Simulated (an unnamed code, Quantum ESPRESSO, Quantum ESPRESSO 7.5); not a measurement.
# 2H-WSeTe, 1 layer: biaxial strain by an ASE script

Aim: band edges, gap and stiffness of 2H-WSeTe, 1 layer under biaxial strain.

Program: Quantum ESPRESSO 7.5. Level of theory: plane-wave DFT, PBE, GBRV ultrasoft pseudopotentials (geometry by the unnamed code with PAW datasets; geometry under PBE). Results are calculated unless marked as measured.

### Step 1. The starting structure

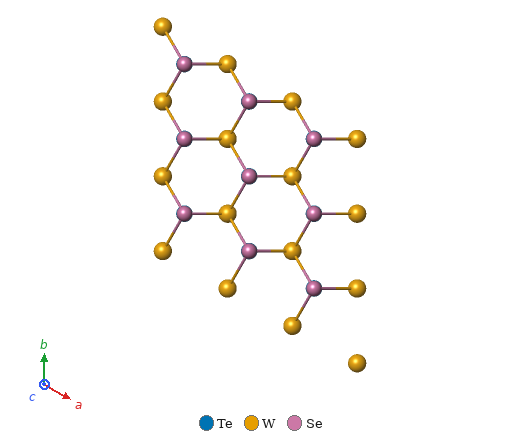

The cell as given, from above (tellurium blue, tungsten orange, selenium pink). 3×3×1 cells are drawn. Bonds to atoms that aren't drawn are left out. Some periodic images of atoms are drawn too.

The cell holds 3 atoms: 1 Te, 1 W and 1 Se. Its edges and angles: a = 3.435 Å, b = 3.435 Å, c = 18.858 Å, α = 90.0°, β = 90.0°, γ = 120.0°. It derives from WSeTe. Vacuum lies along c.

This sheet is a model structure: its symmetry is held, and its stability is not tested here.

### Step 2. Geometry from the unnamed code

A relaxation in the unnamed code fixes the structure of this slab for the runs on it.

input.yaml

```yaml
crystal:
  lattice:
    - [3.435, 0.0, 0.0]
    - [-1.7175, 2.974797262, 0.0]
    - [0.0, 0.0, 18.8575467561]
  atoms:
    - { symbol: Te, position: [0.3333333333, 0.6666666667, 0.397718754] }
    - { symbol: W, position: [0.0, 0.0, 0.5068492371] }
    - { symbol: Se, position: [0.3333333333, 0.6666666667, 0.602281246] }
kpoints:
  mp_grid: { grid: [12, 12, 1] }
hamiltonian:
  xc: pbe
scf:
  occupations: { method: fermi_dirac, width: 0.05 }
  convergence: { dr2_threshold: 1.0e-08 }
efield:
  axis: 3
  dipole_correction: true
  ramp_position: 0.97
  ramp_width: 0.04
relax:
  f_tol: 0.01
  cell: { fix: [c, alpha, beta] }
output:
  write_potential: true
  write_density: true
  volumetric_format: npy
```

On the command line:

```console
$ dft run input.yaml --threads 2 --pin off --max-ram 4096MiB --backend cpu --events-out ev --progress --plain --runs-dir out
```

Numbers of over 12 decimals in the logs are rounded to 6 here.

Log:

```text
Warning: relax.cell: scf.convergence.dr2_threshold = 1e-8 eV is looser than the 3e-10 eV advised for a relaxation that steers and ends on the stress (1e-10 eV for each atom of the cell: 3). What an SCF threshold leaves in a stress goes as its square root, and in the free energy as the threshold itself, and one threshold admits the most on a small cell: [figures from the program's tests cut] Set scf.convergence.dr2_threshold to 3e-10 eV or tighter. The threshold is an SCF's pass mark: one that does not reach it within its budget of iterations ends unconverged, or closes short of it on a stop that the run arms, and scf.convergence.dr2_threshold's page says what that costs each kind of run
Engine: dft, aarch64-unknown-linux-gnu
Pseudopotentials: kind: paw
Pseudopotential: Te, paw, valence charge 16, recommended cutoff 420 eV (normal), Te.paw
Pseudopotential: W, paw, valence charge 14, recommended cutoff 420 eV (normal), W.paw
Pseudopotential: Se, paw, valence charge 16, recommended cutoff 420 eV (normal), Se.paw
Functional definition: PBE
  parameter kappa = 0.804
  parameter beta = 0.066725
  exchange = pbe_x(kappa = kappa, mu = beta*pi^2/3)
  correlation = pbe_c(beta = beta)
Crystal: 3 atoms, lattice volume = 192.694 Å³
Basis set: ecut = 420 eV, 3747 PW (Γ), exchange–correlation on 48×48×256 points (8 copies of the dense FFT grid, shifted against one another)
Bands: 28, of which v1, the nominal top of the filled ones, is band 23 counted from 1 (22 counted from 0)
Symmetry: 6 space group operations
Space group: P3m1 (ITA 156), of the structure as read, at distance tolerance 5.8e-5 Å
k-points: 19 of 144 (time reversal used)
Non-local potential: Te, projectors of the file, l = 0: 2, l = 1: 2, l = 2: 2, l = 3: 2
Non-local potential: W, projectors of the file, l = 0: 3, l = 1: 2, l = 2: 2, l = 3: 1
Non-local potential: Se, projectors of the file, l = 0: 2, l = 1: 2, l = 2: 3, l = 3: 1
PAW form: soft (Blöchl's): semilocal exchange-correlation on the pseudo side does not see the compensation charge
PAW one-centre angular grid: Te, 590 points (default); XC on 64 Gauss nodes
PAW one-centre angular grid: W, 590 points (default); XC on 64 Gauss nodes
PAW one-centre angular grid: Se, 590 points (default); XC on 64 Gauss nodes
Initial density: superposition of atomic densities (neutral atoms: chi_scale 0, normalization atom), corrected by the library's trained network
Initial wavefunctions: pseudopotential atomic-orbital guess
Functional: x = pbe(κ = 0.804, μ = 0.219515), c = pbe(β = 0.066725)
SCF iter   1: F=—  HF=-22834.283831 eV  |F-HF|=—  |Δ(HF+E_count)|=         —  Δρ=3.16e-3  dr2=2.39e-2  ethr=1.77e-3  p=-0.023 e·Å  D=-2.19e-2 V/Å  ΔV_dip=0.41 eV  dr2_dipole=6.02e-3  V_vac-E_F(+/−)=4.64/4.22 eV  ⟨swp⟩=8.7  Hψ=2573  notcnv=0
efield: sawtooth ramp at fractional position 0.9700 (set: `efield.ramp_position`, or a place that a band, a saddle search or an elastic batch's reference lends), width 0.0400; the density the first Hamiltonian is built on has a dipole p = -0.023 e·Å; the dipole correction subtracts the counter field D = -2.19e-2 V/Å, which shifts the + side's vacuum level by +0.41 eV against the − side's; the planar-averaged density in the ramp window peaks in size at 6.7e-5 e/Å³
preconditioner: auto → Resta (q_TF=auto, 2.149 Å⁻¹)  ε∞=3.3  [insulator: Δε(μ)=1.043 eV  Ē_g=7.469 eV  σ=0.050 eV  W_gap=1.00  n_scr=30 (ndim 8)  ℏωp=11.3 eV  f_vac=0.606  D(μ)=0.00/eV (n_scr^D=0)  ε∞_Penn≈3.3  vacuum switching on, ρ_ref=4.0e-3 e/Å³]
SCF iter   2: F=—  HF=-22834.287163 eV  |F-HF|=—  |Δ(HF+E_count)|=   3.33e-3  Δρ=1.99e-3  dr2=2.67e-2  ethr=5.19e-5  p=-0.043 e·Å  D=-4.00e-2 V/Å  ΔV_dip=0.75 eV  dr2_dipole=5.13e-3  V_vac-E_F(+/−)=4.79/4.03 eV  ⟨swp⟩=2.1  Hψ=941  notcnv=0  defer=3
SCF iter   3: F=—  HF=-22834.286320 eV  |F-HF|=—  |Δ(HF+E_count)|=   8.43e-4  Δρ=1.25e-3  dr2=6.35e-3  ethr=5.19e-5  p=-0.033 e·Å  D=-3.09e-2 V/Å  ΔV_dip=0.58 eV  dr2_dipole=2.36e-3  V_vac-E_F(+/−)=4.63/4.05 eV  ⟨swp⟩=2.0  Hψ=692  notcnv=0  defer=3
SCF iter   4: F=—  HF=-22834.287108 eV  |F-HF|=—  |Δ(HF+E_count)|=   7.88e-4  Δρ=8.75e-4  dr2=4.32e-3  ethr=1.38e-5  p=-0.040 e·Å  D=-3.72e-2 V/Å  ΔV_dip=0.70 eV  dr2_dipole=1.20e-5  V_vac-E_F(+/−)=4.62/3.92 eV  ⟨swp⟩=2.1  Hψ=650  notcnv=0  defer=3
SCF iter   5: F=—  HF=-22834.286844 eV  |F-HF|=—  |Δ(HF+E_count)|=   2.63e-4  Δρ=2.00e-4  dr2=1.59e-4  ethr=9.40e-6  p=-0.041 e·Å  D=-3.83e-2 V/Å  ΔV_dip=0.72 eV  dr2_dipole=3.44e-7  V_vac-E_F(+/−)=4.63/3.91 eV  ⟨swp⟩=1.8  Hψ=570  notcnv=0  defer=3
SCF iter   6: F=—  HF=-22834.286859 eV  |F-HF|=—  |Δ(HF+E_count)|=   1.41e-5  Δρ=6.09e-5  dr2=1.72e-5  ethr=3.47e-7  p=-0.041 e·Å  D=-3.86e-2 V/Å  ΔV_dip=0.73 eV  dr2_dipole=3.29e-7  V_vac-E_F(+/−)=4.62/3.89 eV  ⟨swp⟩=2.0  Hψ=692  notcnv=0  defer=3
SCF iter   7: F=—  HF=-22834.286829 eV  |F-HF|=—  |Δ(HF+E_count)|=   2.94e-5  Δρ=2.32e-5  dr2=1.51e-6  ethr=3.74e-8  p=-0.041 e·Å  D=-3.89e-2 V/Å  ΔV_dip=0.73 eV  dr2_dipole=3.12e-8  V_vac-E_F(+/−)=4.62/3.88 eV  ⟨swp⟩=2.0  Hψ=670  notcnv=0  defer=3
SCF iter   8: F=—  HF=-22834.286816 eV  |F-HF|=—  |Δ(HF+E_count)|=   1.28e-5  Δρ=5.21e-6  dr2=5.97e-8  ethr=3.29e-9  p=-0.042 e·Å  D=-3.90e-2 V/Å  ΔV_dip=0.74 eV  dr2_dipole=1.70e-9  V_vac-E_F(+/−)=4.62/3.88 eV  ⟨swp⟩=2.1  Hψ=710  notcnv=0  defer=3
SCF iter   9: F=-22834.286816 eV  HF=-22834.286816 eV  |F-HF|=5.29e-9  |Δ(HF+E_count)|=   1.40e-9  Δρ=1.57e-6  dr2=7.92e-9  ethr=2.17e-11  p=-0.042 e·Å  D=-3.90e-2 V/Å  ΔV_dip=0.74 eV  dr2_dipole=4.47e-10  V_vac-E_F(+/−)=4.62/3.88 eV  ⟨swp⟩=10.6  Hψ=3618  notcnv=0
SCF 1 converged in 9 iterations: F = -22834.286816 eV  dr2 = 7.92e-9
  greatest PAW one-centre occupation: 1.000 electrons in one spin orbital (limit 2), on the Se atom at site 2 (counted from 0), in its partial waves of l = 2
relax step   1: F+E_penalty+E_count = -22834.28681623 eV  Δ(F+E_penalty+E_count) = +0.000e0 eV  max|allowed force component| = 2.240e0 eV/Å  Δτ_max = 0.0000 Å  P = -3.819 GPa  Ω = 192.694 Å³  fix = [c, alpha, beta]  reactions: c -6.882 GPa  (9 SCF iters, accepted)
Crystal: 3 atoms, lattice volume = 190.579 Å³
Basis set: ecut = 420 eV, 3699 PW (Γ), exchange–correlation on 48×48×256 points (8 copies of the dense FFT grid, shifted against one another)
Initial density: handed on by an earlier stage of this run
Initial wavefunctions: those handed on with the density
iter 1 solved again at ethr=7.15e-4 eV; its pass at ethr=3.10e-3 eV (dr2=3.29e-1 eV) is discarded
[...]
SCF iter   6: F=—  HF=-22834.705270 eV  |F-HF|=—  |Δ(HF+E_count)|=   3.73e-5  Δρ=1.92e-5  dr2=6.06e-7  ethr=9.44e-9  p=-0.039 e·Å  D=-3.67e-2 V/Å  ΔV_dip=0.69 eV  dr2_dipole=1.15e-8  V_vac-E_F(+/−)=4.61/3.91 eV  ⟨swp⟩=2.9  Hψ=934  notcnv=0
SCF iter   7: F=—  HF=-22834.705270 eV  |F-HF|=—  |Δ(HF+E_count)|=   3.80e-7  Δρ=3.39e-6  dr2=3.30e-8  ethr=1.32e-9  p=-0.039 e·Å  D=-3.67e-2 V/Å  ΔV_dip=0.69 eV  dr2_dipole=4.96e-9  V_vac-E_F(+/−)=4.60/3.91 eV  ⟨swp⟩=2.0  Hψ=688  notcnv=0
SCF iter   8: F=-22834.705270 eV  HF=-22834.705270 eV  |F-HF|=5.86e-9  |Δ(HF+E_count)|=   3.61e-8  Δρ=1.09e-6  dr2=2.68e-9  ethr=2.17e-11  p=-0.039 e·Å  D=-3.67e-2 V/Å  ΔV_dip=0.69 eV  dr2_dipole=6.90e-11  V_vac-E_F(+/−)=4.60/3.91 eV  ⟨swp⟩=10.2  Hψ=3433  notcnv=0
SCF 3 converged in 8 iterations: F = -22834.705270 eV  dr2 = 2.68e-9
relax step   3: F+E_penalty+E_count = -22834.70527010 eV  Δ(F+E_penalty+E_count) = -1.292e-2 eV  max|allowed force component| = 1.122e-1 eV/Å  Δτ_max = 0.0235 Å  P = -0.269 GPa  Ω = 193.816 Å³  energy of the carried Pulay correction = -7.198e-5 eV  fix = [c, alpha, beta]  reactions: c -0.295 GPa  (8 SCF iters, accepted)
[...]
relax step   4: F+E_penalty+E_count = -22834.70641481 eV  Δ(F+E_penalty+E_count) = -1.145e-3 eV  max|allowed force component| = 1.034e-2 eV/Å  Δτ_max = 0.0033 Å  P = -0.008 GPa  Ω = 192.875 Å³  energy of the carried Pulay correction = -1.164e-5 eV  fix = [c, alpha, beta]  reactions: c -0.026 GPa  (7 SCF iters, accepted)
[...]
relax step   5: F+E_penalty+E_count = -22834.70641859 eV  Δ(F+E_penalty+E_count) = -3.783e-6 eV  max|allowed force component| = 6.276e-4 eV/Å  Δτ_max = 0.0007 Å  P = +0.000 GPa  Ω = 192.921 Å³  energy of the carried Pulay correction = -1.454e-5 eV  fix = [c, alpha, beta]  reactions: c -0.003 GPa  (6 SCF iters, accepted)
Initial wavefunctions: pseudopotential atomic-orbital guess (no wavefunctions were taken with the density)
iter 1 solved again at ethr=1.60e-7 eV; its pass at ethr=3.10e-3 eV (dr2=7.37e-5 eV) is discarded
SCF iter   1: F=—  HF=-22834.705808 eV  |F-HF|=—  |Δ(HF+E_count)|=         —  Δρ=5.48e-5  dr2=1.25e-7  ethr=1.60e-7  p=-0.039 e·Å  D=-3.65e-2 V/Å  ΔV_dip=0.69 eV  dr2_dipole=1.16e-9  V_vac-E_F(+/−)=4.60/3.91 eV  ⟨swp⟩=4.2  Hψ=4328  notcnv=0
efield: sawtooth ramp at fractional position 0.9700 (set: `efield.ramp_position`, or a place that a band, a saddle search or an elastic batch's reference lends), width 0.0400; the density the first Hamiltonian is built on has a dipole p = -0.039 e·Å; the dipole correction subtracts the counter field D = -3.65e-2 V/Å, which shifts the + side's vacuum level by +0.69 eV against the − side's; the planar-averaged density in the ramp window peaks in size at 1.0e-5 e/Å³
preconditioner: auto → Resta (q_TF=auto, 2.148 Å⁻¹)  ε∞=3.0  [insulator: Δε(μ)=1.352 eV  Ē_g=8.035 eV  σ=0.050 eV  W_gap=1.00  n_scr=30 (ndim 8)  ℏωp=11.3 eV  f_vac=0.625  D(μ)=0.00/eV (n_scr^D=0)  ε∞_Penn≈3.0  vacuum switching on, ρ_ref=4.7e-3 e/Å³]
SCF iter   2: F=—  HF=-22834.706197 eV  |F-HF|=—  |Δ(HF+E_count)|=   3.89e-4  Δρ=2.75e-5  dr2=3.34e-8  ethr=2.71e-10  p=-0.039 e·Å  D=-3.65e-2 V/Å  ΔV_dip=0.69 eV  dr2_dipole=6.97e-10  V_vac-E_F(+/−)=4.60/3.91 eV  ⟨swp⟩=3.2  Hψ=1187  notcnv=0
SCF iter   3: F=—  HF=-22834.706427 eV  |F-HF|=—  |Δ(HF+E_count)|=   2.30e-4  Δρ=2.85e-6  dr2=3.55e-8  ethr=2.17e-11  p=-0.039 e·Å  D=-3.65e-2 V/Å  ΔV_dip=0.69 eV  dr2_dipole=7.39e-9  V_vac-E_F(+/−)=4.60/3.91 eV  ⟨swp⟩=15.8  Hψ=4194  notcnv=0
SCF iter   4: F=-22834.706432 eV  HF=-22834.706431 eV  |F-HF|=1.46e-6  |Δ(HF+E_count)|=   3.66e-6  Δρ=8.95e-7  dr2=2.53e-9  ethr=2.17e-11  p=-0.039 e·Å  D=-3.65e-2 V/Å  ΔV_dip=0.69 eV  dr2_dipole=4.07e-10  V_vac-E_F(+/−)=4.60/3.91 eV  ⟨swp⟩=9.6  Hψ=3579  notcnv=0
SCF 6 converged in 4 iterations: F = -22834.706432 eV  dr2 = 2.53e-9
relax step   6: F+E_penalty+E_count = -22834.70643212 eV  Δ(F+E_penalty+E_count) = -1.353e-5 eV  max|allowed force component| = 6.407e-4 eV/Å  Δτ_max = 0.0000 Å  P = +0.001 GPa  Ω = 192.921 Å³  fix = [c, alpha, beta]  reactions: c -0.002 GPa  stress off target by 2.72e-3 GPa on what of the cell is left free  SCF on the basis re-selected at this cell (its energy is not comparable with the rows above)  (4 SCF iters)
basis re-selected at this cell: Δ(F+E_penalty+E_count) = -1.353e-5 eV, ΔP = +0.001 GPa vs the last step (what re-selecting the basis moved, of the pressure what is left beyond the Pulay correction that the steps carried, after the strain that the cell walked since its last selection, with what the two solves' SCF thresholds leave and, on support functions, any second-order correction that the steps lacked; it is no m [...]
WARN: The output density's exchange-correlation potential varies sharply where the density is thin. Do not read a vacuum level from v_tot or v_xc, or from such a field of the output density. On a cell that repeats whose density bears no net charge and no dipole along the vacuum's axis use v_es (v_loc + v_h of the components); under efield.dipole_correction with no amplitude use v_es + v_field, which holds any externa [...]
SCF converged after 4 iterations
Free energy (F): -22834.706432 eV
Harris-Foulkes:  -22834.706431 eV  (|F-HF|=1.46e-6)
Internal energy: -22834.706432 eV  (E = F + TS)
E sigma→0 (E₀):  -22834.706432 eV
Entropy (-TS):   -0.000000 eV (-0.000 meV/atom)
Fermi energy:    1.961403 eV
Dipole field:    D = -0.036559 V/Å  (p = -0.038977 e·Å, saw-weighted, corrected)
Work function:   Φ+ = 4.5981 eV   Φ− = 3.9087 eV
Levels:          The Fermi level and band energies are counted from a zero that moves with the ramp; work functions are not
--- Per-component energies (eV) ---
  E_band       = -1245.042356
  E_kinetic    = 749.590017
  E_local      = -34327.908663  (includes V_loc(G=0)·N_el)
  E_nonlocal   = -903.949841
  E_hartree    = 16982.781061
  E_xc         = -495.332079
  E_vxc        = -441.038997  (∫ρ·V_xc dr)
  E_paw        = -15137.141924  (= ΣΔE_a)
  E_vpaw       = -287.689550  (= ΣTr[D̂ρ^β])
  E_aug_tail   = -0.000828  (compensation charges beyond the density's cutoff)
  E_efield     = 0.000712  (sawtooth field / dipole correction)
  E_vefield    = 0.384889  (∫n·V_field dr)
  E_ewald      = 10297.255111
  E_smearing   = -0.000000  (= −TS)
  E_closure    = -0.000000  (closes the sum)
  Σ components = -22834.706432   (vs F -22834.706432, Δ=0.00e0)
--- Forces (eV/Å), atoms counted from 1 ---
  atom   1  Te     0.00000000    -0.00000000     0.00044831
  atom   2  W      0.00000000     0.00000000     0.00020028
  atom   3  Se     0.00000000    -0.00000000    -0.00063680
  max |Σ_I F_I| component: 1.18e-5 eV/Å
--- Stress (GPa, compression-positive) ---
        0.002721       0.000000      -0.000000
        0.000000       0.002721      -0.000000
        0.000000      -0.000000      -0.001656
  P = ⅓ Tr σ = 0.0013 GPa (0.013 kbar)
--- Band table (eV; the first three rows and the last of 19) ---
  k-point 0: bands = [... 19 lower, -0.9071, 0.4329, 0.4329, 1.0974, 4.1099, 4.1099, 4.8620, 4.8620, ... 1 higher]
  k-point 1: bands = [... 19 lower, -0.8512, 0.3116, 0.3120, 1.0860, 3.8483, 4.1549, 4.2975, 4.7818, ... 1 higher]
  k-point 2: bands = [... 19 lower, -0.7679, 0.0241, 0.1096, 0.9153, 3.3795, 3.7693, 3.9854, 4.8676, ... 1 higher]
  k-point 18: bands = [... 19 lower, -2.1172, -1.9124, -0.7378, 1.2863, 2.6378, 3.7087, 4.4711, 5.9285, ... 1 higher]
--- Relaxed structure (5 steps of the walk, 5 accepted, 1 SCFs on fresh bases) ---
  F+E_penalty+E_count = -22834.70643212 eV   max|allowed force component| = 6.407e-4 eV/Å   (the final SCF, on the basis selected at the relaxed cell)
  cell:  # Å, volume = 192.9207 Å³
    - [3.437015, 0, 0]
    - [-1.718508, 2.976542, 0]
    - [0, 0, 18.8575467561]
  atoms:
    - { symbol: Te, position: [0.333333, 0.666667, 0.407373] }
    - { symbol: W, position: [0, -3.7007434155248937e-17, 0.506684] }
    - { symbol: Se, position: [0.333333, 0.666667, 0.592792] }
```

It took 20 s on 2 threads of Arm Neoverse V2, shared host; peak memory 0.54 GiB; 40 s of CPU time.

The steps of the relaxation:

| step | energy less that of the first step (eV) | largest force component (eV/Å) | pressure (GPa) | volume (Å³) |
| --- | --- | --- | --- | --- |
| 1 | 0.0000 | 2.2400 | -3.82 | 192.69 |
| 2 | -0.4055 | 0.5282 | 0.96 | 190.58 |
| 3 | -0.4185 | 0.1122 | -0.27 | 193.82 |
| 4 | -0.4196 | 0.0103 | -0.01 | 192.88 |
| 5 | -0.4196 | 0.0006 | 0.00 | 192.92 |
| 6* | -0.4196 | 0.0006 | 0.00 | 192.92 |

Relaxation steps marked * repeat the geometry before them on a plane-wave basis chosen anew for their cell, so energy and pressure can jump there.

Forces are held to the 6 operations that the run works with; a distortion that breaks them can't arise in this run.

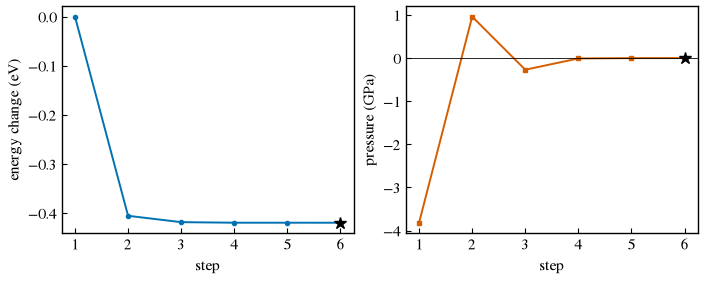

Energy and pressure along the relaxation. Stars mark steps on a basis chosen anew.

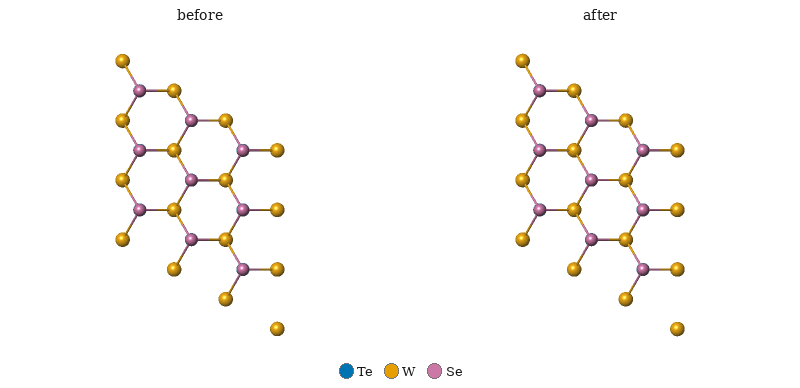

The structure before and after the relaxation, drawn at the same scale. Bonds to atoms that aren't drawn are left out.

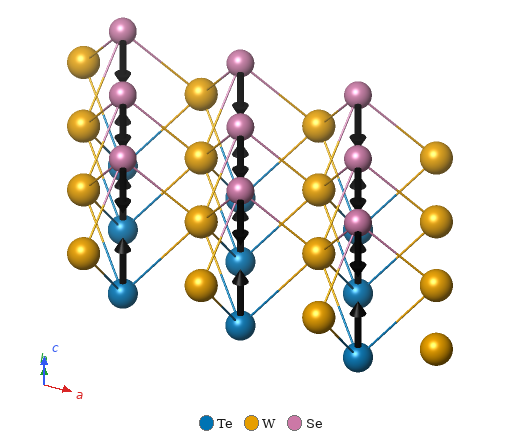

Displacements in the relaxation, exaggerated, measured against the changing cell; the longest in the cell stands for 0.18 Å. Bonds to atoms that aren't drawn are left out. 3×3×1 cells are drawn. Some periodic images of atoms are drawn too.

| cell as run | before | after | change |
| --- | --- | --- | --- |
| a (Å) | 3.435 | 3.437 | +0.1 % |
| b (Å) | 3.435 | 3.437 | +0.1 % |

The atoms that moved most (Å, along periodic axes as changes of fractional coordinates times the final cell, across vacuum about the mean position):

| atom | dx | dy | dz | length |
| --- | --- | --- | --- | --- |
| Te1 | 0.000 | 0.000 | 0.182 | 0.182 |
| Se3 | 0.000 | 0.000 | -0.179 | 0.179 |

Final coordinates:

```xyz
3
Lattice="3.4370 0.0000 0.0000 -1.7185 2.9765 0.0000 0.0000 0.0000 18.8575" Properties=species:S:1:pos:R:3
Te    0.0000    1.9844    7.6821
W     0.0000    0.0000    9.5548
Se    0.0000    1.9844   11.1786
```

Numbers from this step:

```
free energy                                                      : -22834.7064 eV
Fermi energy                                                     : 1.961 eV
gap by band count                                                : 1.352 eV
symmetry operations                                              : 6
dipole along the normal                                          : -0.03898 e·Å
vacuum level at the upper face over a Fermi level inside the gap : 4.598 eV
vacuum level at the lower face over a Fermi level inside the gap : 3.909 eV
```

(Continued in part 2 of 2.)

[Logs are printed without paths, hosts, clocks, repeated set-up lines and the standing remarks that a program may print on its own settings, such as how far it seeks lower states.]

[Hosts, paths, dates, database ids (printed as entryN), source tags and the programs' standing remarks are cut or masked in the printed files.]

[Maps of the electrostatic potential energy from the unnamed code leave out the sawtooth potential of an applied field or a dipole correction, so their vacuum need not be flat; planar profiles and work functions include it.]
